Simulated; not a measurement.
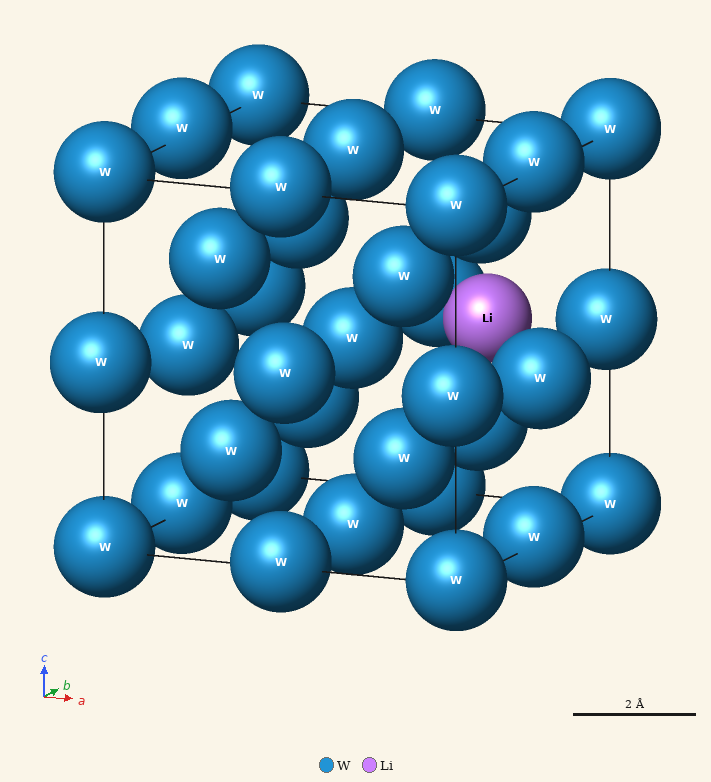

**Figure 1.** The starting structure (spheres-only view of the cell of the calculation, seen slightly off an axis).

## Molecular dynamics, with input and output: LiW16 (part 1 of 2)

System: LiW16 (defect cell, 17 atoms in the cell).
Method: DFT PBEsol, scalar-relativistic, plane waves, PAW.

The run did not end well. One setting was made poor on purpose. It belongs to a series of runs on one base structure; here: dynamics from the last frame of the run before.

The program's output:
```
Warning: md: disabling space-group detection — thermal motion breaks the input geometry's symmetry, so no spatial operation reduces the k-mesh or symmetrises the density; time reversal is kept, so that k and −k are solved as one point where they differ and the mesh holds both, and exact exchange and, on two spinor components, a DFT+U term hold to it where the run has them: on two components no moment then forms, and a state that bears one, which a typed moment (crystal.atoms[].spin; refused beside efield: under a hybrid functional) reaches, can lie lower, under hf by electronvolts; crystal.symmetry.detect: false (a key that needs symmetry detection or time reversal refuses this as the deck is read) with time_reversal: false beside it drops time reversal too
band count auto-derived: 139 (N_el = 227.0; filled up to band 114; 137 by the electrons, moments and atoms)
Engine: dft, aarch64-unknown-linux-gnu
Pseudopotentials: kind: paw
Pseudopotential: W, paw, valence charge 14, recommended cutoff 420 eV (normal), W.paw
Pseudopotential: Li, paw, valence charge 3, recommended cutoff 420 eV (normal), Li.paw
Functional definition: PBEsol
  exchange = pbesol_x
  correlation = pbesol_c
Crystal: 17 atoms, lattice volume = 252.436 Å³
Basis set: ecut = 420 eV, 4945 PW (Γ), exchange–correlation on 90×90×90 points (8 copies of the dense FFT grid, shifted against one another)
Bands: 139, of which v1, the nominal top of the filled ones, is band 114 counted from 1 (113 counted from 0)
Symmetry: 1 space group operations
k-points: 8
Non-local potential: W, projectors of the file, l = 0: 3, l = 1: 2, l = 2: 2, l = 3: 1
Non-local potential: Li, projectors of the file, l = 0: 3, l = 1: 2, l = 2: 1
PAW form: soft (Blöchl's): semilocal exchange-correlation on the pseudo side does not see the compensation charge
PAW frozen core: W, regenerated for the run's functional, and the local potential with it (the file was generated under x = pbe(κ = 0.804, μ = 0.2195149727645171), c = pbe(β = 0.06672455060314922))
PAW one-centre angular grid: W, 590 points (default); XC on 64 Gauss nodes
PAW one-centre angular grid: Li, 110 points (default); XC on 64 Gauss nodes
Initial density: superposition of atomic densities (neutral atoms: chi_scale 0, normalization atom), corrected by the library's trained network
Initial wavefunctions: pseudopotential atomic-orbital guess
Functional: x = pbesol(κ = 0.804, μ = 0.12345679012345678), c = pbesol(β = 0.046)
SCF iter   1: F=—  HF=-164299.698788 eV  |F-HF|=—  |Δ(HF+E_count)|=         —  Δρ=7.26e-3  dr2=1.47e-1  ethr=1.77e-3  ⟨swp⟩=4.6  Hψ=4111  notcnv=0
preconditioner: auto → Kerker (q_TF=auto, 2.680 Å⁻¹)  [metal: Δε(μ)=0.090 eV  Ē_g=5.362 eV  σ=0.150 eV  W_gap=0.15  n_scr=80 (ndim 8)  ℏωp=23.0 eV  f_vac=0.000  D(μ)=8.12/eV (n_scr^D=56)]
SCF iter   2: F=—  HF=-164299.677844 eV  |F-HF|=—  |Δ(HF+E_count)|=   2.09e-2  Δρ=4.20e-3  dr2=5.00e-2  ethr=6.48e-5  ⟨swp⟩=1.0  Hψ=1280  notcnv=0
SCF iter   3: F=—  HF=-164299.667738 eV  |F-HF|=—  |Δ(HF+E_count)|=   1.01e-2  Δρ=4.67e-4  dr2=6.72e-4  ethr=2.20e-5  ⟨swp⟩=2.0  Hψ=1492  notcnv=0
SCF iter   4: F=—  HF=-164299.667579 eV  |F-HF|=—  |Δ(HF+E_count)|=   1.58e-4  Δρ=8.74e-5  dr2=1.78e-5  ethr=2.96e-7  ⟨swp⟩=2.0  Hψ=1516  notcnv=0
SCF iter   5: F=—  HF=-164299.667346 eV  |F-HF|=—  |Δ(HF+E_count)|=   2.34e-4  Δρ=1.75e-5  dr2=1.26e-6  ethr=7.84e-9  ⟨swp⟩=2.0  Hψ=1536  notcnv=0
SCF iter   6: F=—  HF=-164299.667345 eV  |F-HF|=—  |Δ(HF+E_count)|=   2.76e-7  Δρ=3.42e-6  dr2=5.09e-8  ethr=5.55e-10  ⟨swp⟩=2.0  Hψ=1493  notcnv=0
SCF iter   7: F=-164299.667345 eV  HF=-164299.667345 eV  |F-HF|=1.11e-9  |Δ(HF+E_count)|=   9.75e-9  Δρ=6.68e-7  dr2=1.57e-9  ethr=7.49e-12  ⟨swp⟩=4.4  Hψ=3386  notcnv=0
SCF 1 converged in 7 iterations: F = -164299.667345 eV  dr2 = 1.57e-9
  greatest PAW one-centre occupation: 1.002 electrons in one spin orbital (limit 2), on the Li atom at site 16 (counted from 0), in its partial waves of l = 0
md step     0: t =     0.00 fs  T =  2100.0 K  F+E_penalty+E_count = -164299.66734524 eV  E_kin = 4.343136 eV  conserved = -164295.32420927 eV  (7 SCF iters)
Initial density: handed on by an earlier stage of this run
Initial wavefunctions: those handed on with the density
iter 1 solved again at ethr=2.25e-3 eV; its pass at ethr=3.10e-3 eV (dr2=5.10e0 eV) is discarded
SCF iter   1: F=—  HF=-164299.304421 eV  |F-HF|=—  |Δ(HF+E_count)|=         —  Δρ=2.27e-2  dr2=5.11e0  ethr=2.25e-3  ⟨swp⟩=1.0  Hψ=6824  notcnv=0
preconditioner: auto → Kerker (q_TF=auto, 2.680 Å⁻¹)  [metal: Δε(μ)=0.114 eV  Ē_g=5.369 eV  σ=0.150 eV  W_gap=0.19  n_scr=80 (ndim 8)  ℏωp=23.0 eV  f_vac=0.000  D(μ)=8.36/eV (n_scr^D=80)]
SCF iter   2: F=—  HF=-164298.863245 eV  |F-HF|=—  |Δ(HF+E_count)|=   4.41e-1  Δρ=1.25e-2  dr2=1.68e0  ethr=2.25e-3  ⟨swp⟩=1.0  Hψ=1112  notcnv=0
SCF iter   3: F=—  HF=-164298.626765 eV  |F-HF|=—  |Δ(HF+E_count)|=   2.36e-1  Δρ=1.70e-3  dr2=1.81e-2  ethr=7.42e-4  ⟨swp⟩=2.4  Hψ=1655  notcnv=0
SCF iter   4: F=—  HF=-164298.622174 eV  |F-HF|=—  |Δ(HF+E_count)|=   4.59e-3  Δρ=3.82e-4  dr2=5.47e-4  ethr=7.98e-6  ⟨swp⟩=2.0  Hψ=1815  notcnv=0
SCF iter   5: F=—  HF=-164298.622022 eV  |F-HF|=—  |Δ(HF+E_count)|=   1.52e-4  Δρ=6.42e-5  dr2=1.59e-5  ethr=2.41e-7  ⟨swp⟩=2.0  Hψ=1527  notcnv=0
SCF iter   6: F=—  HF=-164298.621763 eV  |F-HF|=—  |Δ(HF+E_count)|=   2.59e-4  Δρ=1.28e-5  dr2=5.77e-7  ethr=7.01e-9  ⟨swp⟩=2.0  Hψ=1559  notcnv=0
SCF iter   7: F=—  HF=-164298.621763 eV  |F-HF|=—  |Δ(HF+E_count)|=   1.08e-7  Δρ=2.44e-6  dr2=2.65e-8  ethr=2.54e-10  ⟨swp⟩=2.0  Hψ=1893  notcnv=0
SCF iter   8: F=-164298.621763 eV  HF=-164298.621763 eV  |F-HF|=6.98e-10  |Δ(HF+E_count)|=   6.55e-9  Δρ=5.25e-7  dr2=1.02e-9  ethr=7.49e-12  ⟨swp⟩=4.0  Hψ=3295  notcnv=0
SCF 2 converged in 8 iterations: F = -164298.621763 eV  dr2 = 1.02e-9
md step     1: t =     9.00 fs  T =  1702.2 K  F+E_penalty+E_count = -164298.62176326 eV  E_kin = 3.520444 eV  conserved = -164295.10267233 eV  (8 SCF iters)
[... from here on the SCF iterations and repeated set-up lines of each step are left out, up to the last step ...]
SCF 3 converged in 7 iterations: F = -164298.361473 eV  dr2 = 5.20e-9
md step     2: t =    18.00 fs  T =  1559.3 K  F+E_penalty+E_count = -164298.36147302 eV  E_kin = 3.224848 eV  conserved = -164295.14871775 eV  (7 SCF iters)
md step     3: t =    27.00 fs  T =  1658.3 K  F+E_penalty+E_count = -164298.17731372 eV  E_kin = 3.429600 eV  conserved = -164294.78403507 eV  (8 SCF iters)
md step     4: t =    36.00 fs  T =  1475.9 K  F+E_penalty+E_count = -164296.68745950 eV  E_kin = 3.052304 eV  conserved = -164293.70742893 eV  (8 SCF iters)
md step     5: t =    45.00 fs  T =  1305.2 K  F+E_penalty+E_count = -164295.40349009 eV  E_kin = 2.699288 eV  conserved = -164292.82335029 eV  (9 SCF iters)
md step     6: t =    54.00 fs  T =  1635.0 K  F+E_penalty+E_count = -164296.61211051 eV  E_kin = 3.381493 eV  conserved = -164293.41946130 eV  (8 SCF iters)
md step     7: t =    63.00 fs  T =  1842.6 K  F+E_penalty+E_count = -164295.11922001 eV  E_kin = 3.810886 eV  conserved = -164291.59635292 eV  (8 SCF iters)
md step     8: t =    72.00 fs  T =  2416.3 K  F+E_penalty+E_count = -164293.83823104 eV  E_kin = 4.997233 eV  conserved = -164289.26299707 eV  (9 SCF iters)
md step     9: t =    81.00 fs  T =  1719.6 K  F+E_penalty+E_count = -164292.15225299 eV  E_kin = 3.556446 eV  conserved = -164289.14807310 eV  (8 SCF iters)
md step    10: t =    90.00 fs  T =  4491.5 K  F+E_penalty+E_count = -164291.96963908 eV  E_kin = 9.289103 eV  conserved = -164283.42953220 eV  (9 SCF iters)
md step    11: t =    99.00 fs  T = 14974.7 K  F+E_penalty+E_count = -164285.50315433 eV  E_kin = 30.970114 eV  conserved = -164255.25239884 eV  (9 SCF iters)
md step    12: t =   108.00 fs  T = 267046.9 K  F+E_penalty+E_count = -164242.17639263 eV  E_kin = 552.295738 eV  conserved = -163473.49040517 eV  (10 SCF iters)
md step    13: t =   117.00 fs  T = 595475.8 K  F+E_penalty+E_count = -164286.53688997 eV  E_kin = 1231.539160 eV  conserved = -161549.99265853 eV  (20 SCF iters)
md step    14: t =   126.00 fs  T = 241573.0 K  F+E_penalty+E_count = -164262.00480079 eV  E_kin = 499.611714 eV  conserved = -161428.30499752 eV  (9 SCF iters)
md step    15: t =   135.00 fs  T = 192547.6 K  F+E_penalty+E_count = -164270.53243713 eV  E_kin = 398.219294 eV  conserved = -161164.93219358 eV  (11 SCF iters)
md step    16: t =   144.00 fs  T = 738533.6 K  F+E_penalty+E_count = -164212.76300540 eV  E_kin = 1527.405693 eV  conserved = -157950.24330371 eV  (10 SCF iters)
md step    17: t =   153.00 fs  T = 891913.9 K  F+E_penalty+E_count = -164264.84485896 eV  E_kin = 1844.620676 eV  conserved = -153883.46210026 eV  (11 SCF iters)
md step    18: t =   162.00 fs  T = 235662.2 K  F+E_penalty+E_count = -164257.01314996 eV  E_kin = 487.387072 eV  conserved = -153909.20407654 eV  (10 SCF iters)
md step    19: t =   171.00 fs  T = 182677.8 K  F+E_penalty+E_count = -164255.15073260 eV  E_kin = 377.806998 eV  conserved = -153629.72052762 eV  (10 SCF iters)
md step    20: t =   180.00 fs  T = 946338.1 K  F+E_penalty+E_count = -164162.46153522 eV  E_kin = 1957.178646 eV  conserved = -148527.09458938 eV  (11 SCF iters)
md step    21: t =   189.00 fs  T = 1173069.2 K  F+E_penalty+E_count = -164067.03915184 eV  E_kin = 2426.094827 eV  conserved = -140989.45737437 eV  (11 SCF iters)
md step    22: t =   198.00 fs  T = 922612.3 K  F+E_penalty+E_count = -164035.24730397 eV  E_kin = 1908.109941 eV  conserved = -136281.28110619 eV  (12 SCF iters)
md step    23: t =   207.00 fs  T = 3209025.9 K  F+E_penalty+E_count = -159801.36344322 eV  E_kin = 6636.779009 eV  conserved = 231183.36265165 eV  (13 SCF iters)
md step    24: t =   216.00 fs  T = 2987284.8 K  F+E_penalty+E_count = -160196.89174686 eV  E_kin = 6178.182859 eV  conserved = 932564.63390026 eV  (25 SCF iters)
md step    25: t =   225.00 fs  T = 2641803.2 K  F+E_penalty+E_count = -161679.93993559 eV  E_kin = 5463.671570 eV  conserved = 1304669.72763977 eV  (12 SCF iters)
md step    26: t =   234.00 fs  T = 2458111.9 K  F+E_penalty+E_count = -158458.86472226 eV  E_kin = 5083.768717 eV  conserved = 1567024.50885725 eV  (13 SCF iters)
md step    27: t =   243.00 fs  T = 2410504.0 K  F+E_penalty+E_count = -163341.54682718 eV  E_kin = 4985.307972 eV  conserved = 1817677.39715961 eV  (13 SCF iters)
md step    28: t =   252.00 fs  T = 781168.6 K  F+E_penalty+E_count = -163647.98886522 eV  E_kin = 1615.581565 eV  conserved = 1822662.63281280 eV  (13 SCF iters)
md step    29: t =   261.00 fs  T = 610332.7 K  F+E_penalty+E_count = -164122.27395195 eV  E_kin = 1262.265627 eV  conserved = 1825431.24206643 eV  (12 SCF iters)
md step    30: t =   270.00 fs  T = 97772.0 K  F+E_penalty+E_count = -164103.23876416 eV  E_kin = 202.208051 eV  conserved = 1825292.66617904 eV  (11 SCF iters)
md step    31: t =   279.00 fs  T = 1206377.0 K  F+E_penalty+E_count = -163992.89050894 eV  E_kin = 2494.980548 eV  conserved = 1836653.25300893 eV  (11 SCF iters)
md step    32: t =   288.00 fs  T = 2101371.7 K  F+E_penalty+E_count = -162150.01632560 eV  E_kin = 4345.972954 eV  conserved = 1947146.58068633 eV  (13 SCF iters)
md step    33: t =   297.00 fs  T = 1975389.0 K  F+E_penalty+E_count = -163917.84113417 eV  E_kin = 4085.420494 eV  conserved = 2027464.99417429 eV  (13 SCF iters)
md step    34: t =   306.00 fs  T = 1363762.8 K  F+E_penalty+E_count = -163186.43620375 eV  E_kin = 2820.479588 eV  conserved = 2048048.22980652 eV  (12 SCF iters)
md step    35: t =   315.00 fs  T = 1399189.5 K  F+E_penalty+E_count = -163547.07313915 eV  E_kin = 2893.747766 eV  conserved = 2068503.36887169 eV  (13 SCF iters)
SCF 37 converged in 12 iterations: F = -83858.972332 eV  dr2 = 3.93e-9
md step    36: t =   324.00 fs  T = 439988.0 K  F+E_penalty+E_count = -83858.97233170 eV  E_kin = 909.965639 eV  conserved = 6584706023.44497585 eV  (12 SCF iters)
SCF 38 converged in 19 iterations: F = -162566.262429 eV  dr2 = 8.42e-9
md step    37: t =   333.00 fs  T = 322456.5 K  F+E_penalty+E_count = -162566.26242908 eV  E_kin = 666.891665 eV  conserved = 13163124304.00524521 eV  (31 SCF iters)
SCF 39 converged in 12 iterations: F = -163523.656138 eV  dr2 = 1.48e-8
md step    38: t =   342.00 fs  T = 539450.4 K  F+E_penalty+E_count = -163523.65613826 eV  E_kin = 1115.669791 eV  conserved = 13163146630.93197250 eV  (12 SCF iters)
SCF iter   1: F=—  HF=-163148.733297 eV  |F-HF|=—  |Δ(HF+E_count)|=         —  Δρ=2.37e-1  dr2=4.58e2  ethr=3.10e-3  ⟨swp⟩=20.8  Hψ=13222  notcnv=0  defer=3
preconditioner: auto → LDOS  [metal: Δε(μ)=0.037 eV  Ē_g=10.949 eV  σ=0.150 eV  W_gap=0.06  n_scr=80 (ndim 8)  ℏωp=23.3 eV  f_vac=0.046  D(μ)=8.90/eV (n_scr^D=80)  β→1.0]
SCF iter   2: F=—  HF=-163183.124621 eV  |F-HF|=—  |Δ(HF+E_count)|=    3.44e1  Δρ=2.85e-1  dr2=6.69e2  ethr=3.10e-3  ⟨swp⟩=12.9  Hψ=6715  notcnv=0  defer=21
SCF iter   3: F=—  HF=-163057.370534 eV  |F-HF|=—  |Δ(HF+E_count)|=    1.26e2  Δρ=5.91e-2  dr2=2.14e1  ethr=3.10e-3  ⟨swp⟩=13.8  Hψ=5491  notcnv=0  defer=15
SCF iter   4: F=—  HF=-163054.485126 eV  |F-HF|=—  |Δ(HF+E_count)|=    2.89e0  Δρ=1.49e-2  dr2=1.19e0  ethr=3.10e-3  ⟨swp⟩=5.8  Hψ=2422  notcnv=0  defer=15
SCF iter   5: F=—  HF=-163054.299418 eV  |F-HF|=—  |Δ(HF+E_count)|=   1.86e-1  Δρ=4.54e-3  dr2=8.09e-2  ethr=5.26e-4  ⟨swp⟩=4.4  Hψ=2090  notcnv=0  defer=9
SCF iter   6: F=—  HF=-163054.287655 eV  |F-HF|=—  |Δ(HF+E_count)|=   1.18e-2  Δρ=1.68e-3  dr2=1.06e-2  ethr=3.56e-5  ⟨swp⟩=2.6  Hψ=1837  notcnv=0  defer=8
SCF iter   7: F=—  HF=-163054.287263 eV  |F-HF|=—  |Δ(HF+E_count)|=   3.92e-4  Δρ=6.57e-4  dr2=1.77e-3  ethr=4.68e-6  ⟨swp⟩=3.2  Hψ=1677  notcnv=0  defer=8
SCF iter   8: F=—  HF=-163054.287189 eV  |F-HF|=—  |Δ(HF+E_count)|=   7.41e-5  Δρ=1.87e-4  dr2=1.14e-4  ethr=7.79e-7  ⟨swp⟩=2.2  Hψ=1693  notcnv=0  defer=7
SCF iter   9: F=—  HF=-163054.287198 eV  |F-HF|=—  |Δ(HF+E_count)|=   9.84e-6  Δρ=6.07e-5  dr2=1.09e-5  ethr=5.03e-8  ⟨swp⟩=2.0  Hψ=1602  notcnv=0  defer=6
SCF iter  10: F=—  HF=-163054.286848 eV  |F-HF|=—  |Δ(HF+E_count)|=   3.51e-4  Δρ=2.01e-5  dr2=1.38e-6  ethr=4.82e-9  ⟨swp⟩=2.1  Hψ=1604  notcnv=0  defer=6
SCF iter  11: F=—  HF=-163054.286848 eV  |F-HF|=—  |Δ(HF+E_count)|=   7.51e-8  Δρ=7.13e-6  dr2=2.34e-7  ethr=6.09e-10  ⟨swp⟩=2.1  Hψ=1636  notcnv=0  defer=6
SCF iter  12: F=—  HF=-163054.286848 eV  |F-HF|=—  |Δ(HF+E_count)|=   2.48e-8  Δρ=2.90e-6  dr2=3.29e-8  ethr=1.03e-10  ⟨swp⟩=2.0  Hψ=1767  notcnv=0  defer=6
SCF iter  13: F=-163054.286848 eV  HF=-163054.286848 eV  |F-HF|=4.66e-10  |Δ(HF+E_count)|=  6.11e-10  Δρ=9.70e-7  dr2=2.35e-9  ethr=7.49e-12  ⟨swp⟩=5.0  Hψ=3986  notcnv=0
SCF 40 converged in 13 iterations: F = -163054.286848 eV  dr2 = 2.35e-9
  greatest PAW one-centre occupation: 1.001 electrons in one spin orbital (limit 2), on the W atom at site 9 (counted from 0), in its partial waves of l = 1
md step    39: t =   351.00 fs  T = 511092.7 K  F+E_penalty+E_count = -163054.28684780 eV  E_kin = 1057.021479 eV  conserved = 13163157944.66382980 eV  (13 SCF iters)
```

The PBEsol dynamics run behind this (17 atoms in its input) was stopped at its time limit after 62 min of wall time on 2 threads of Arm Neoverse V1, with a peak memory of 0.98 GiB. Command: `dft run input.yaml --threads 2 --pin off --max-ram 5120MiB --backend cpu --events-out ev --progress --plain --runs-dir out`. The host was shared, so the time is rough. The program was a development build.
